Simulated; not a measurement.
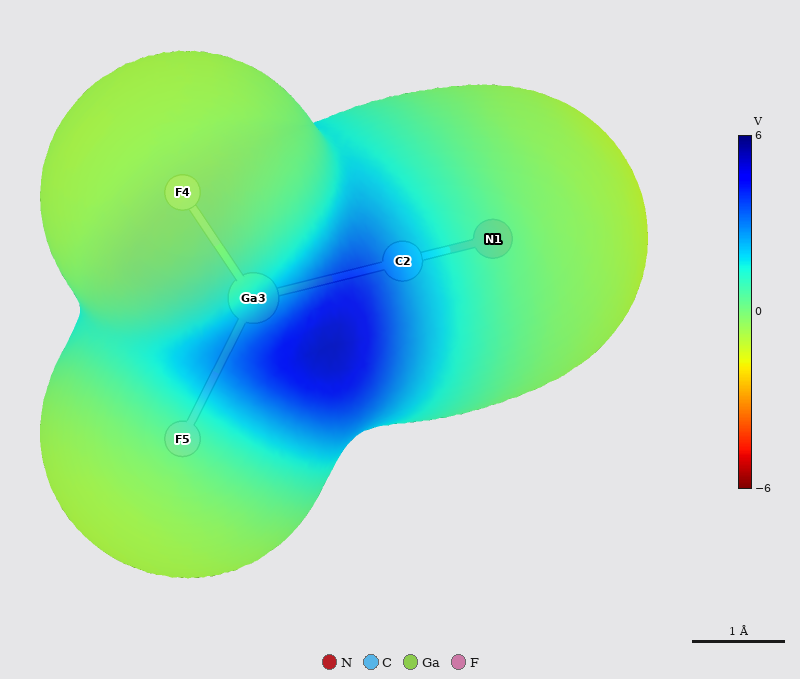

Figure 1: CF2GaN (SMILES N#[C][Ga]([F])[F]). The electrostatic potential painted on the density surface at 0.002 e/bohr³, seen at a tilt; red is negative and blue positive.

Geometry: PBE0-D4/def2-TZVP.

The calculation used RKS PBE0-D4/def2-TZVPP.

The calculation's input:

```
crystal:
  periodic: [false, false, false]
  atoms:
    - {symbol: N, position_ang: [1.399896, -1.381479, 1.434637]}
    - {symbol: C, position_ang: [0.740041, -0.732650, 0.749909]}
    - {symbol: Ga, position_ang: [-0.351032, 0.340241, -0.382939]}
    - {symbol: F, position_ang: [-1.758028, -0.296321, -1.151611]}
    - {symbol: F, position_ang: [0.019024, 1.996610, -0.691494]}
basis:
  gaussian: {orbitals: def2-TZVPP}
hamiltonian: {xc: pbe0, dispersion: d4}
output: {orbitals: {seedname: orbitals}}
```

Run with:

```sh
dft run in.yaml --threads 2 --pin off --events-out ev --progress --plain --max-ram 20480MiB --backend cpu
```

Describe the electrostatic potential map.

The most negative region (about −1.3 V, or −30 kcal/mol for a unit charge) lies over N1, the most positive (about +5.0 V, or +115 kcal/mol for a unit charge) over Ga3. N1 is a likely acceptor of a hydrogen bond.

The PBE0-D4/def2-TZVPP single point behind this (5 atoms in its input) took 2.4 s of wall time on 2 threads of AMD EPYC 7R13. The host was shared, so the time is rough. The program was a development build.
